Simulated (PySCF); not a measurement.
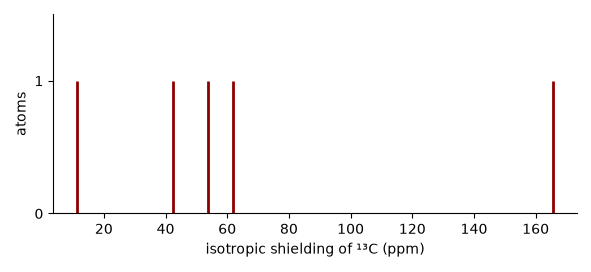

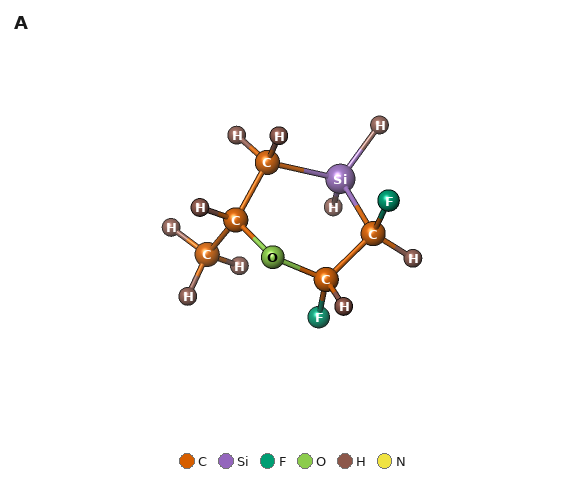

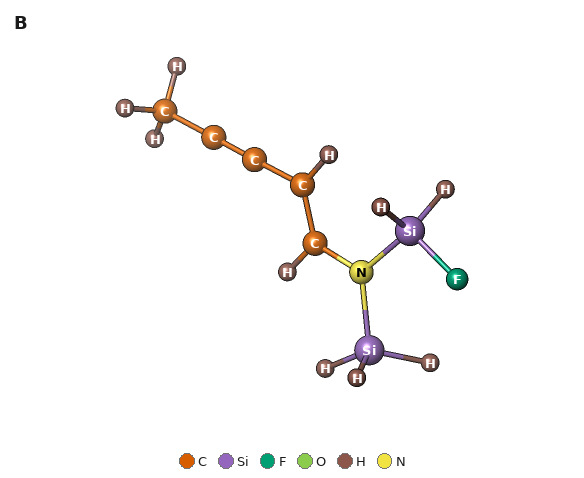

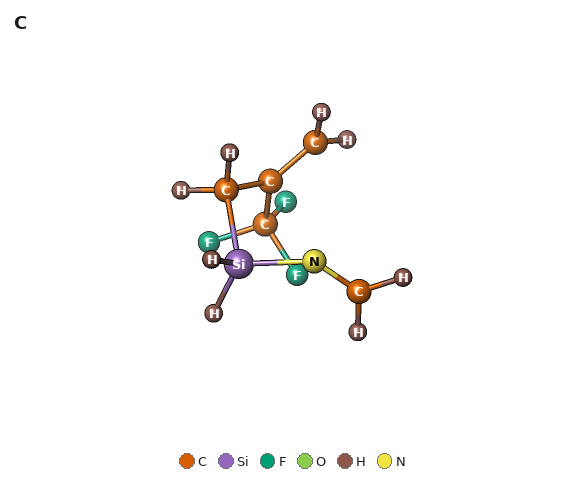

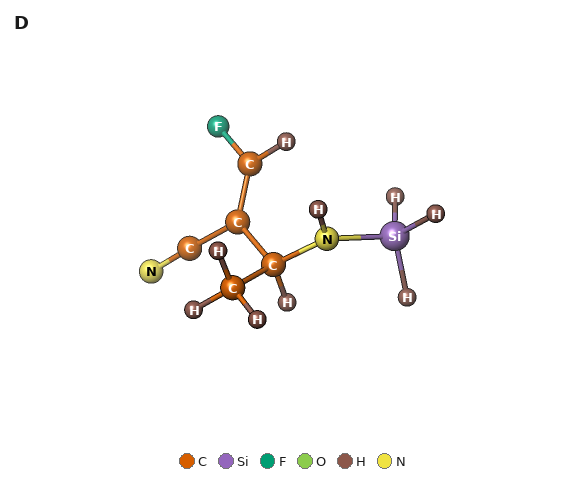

The sticks are computed shieldings of one of the molecules, for one fixed geometry (GFN2-xTB) with near-equal lines merged to their mean. Low shielding means a high chemical shift. Method: GIAO PBE0/pcSseg-1 NMR shielding, non-relativistic, gas phase (PySCF 2.14.0).

**Which molecule gives this pattern?**

C, `C=N[SiH2]CC(=C)C(F)(F)F`. Its 5 C atoms give lines at 11.3, 42.3, 53.6, 61.9, 165.6 ppm.

The geometry is semi-empirical. Around Si such bond lengths and angles can be off by a tenth of an ångström or more and by several degrees, and values that hang on the shape move with them.

Run times: 4 timed runs behind this (PBE0/pcSseg-1 NMR shielding; inputs of 18 to 19 atoms) took 18 to 58 s of wall time each, on one thread of various AMD EPYC and Intel Xeon processors. The hosts were shared with other jobs, which can slow a run.
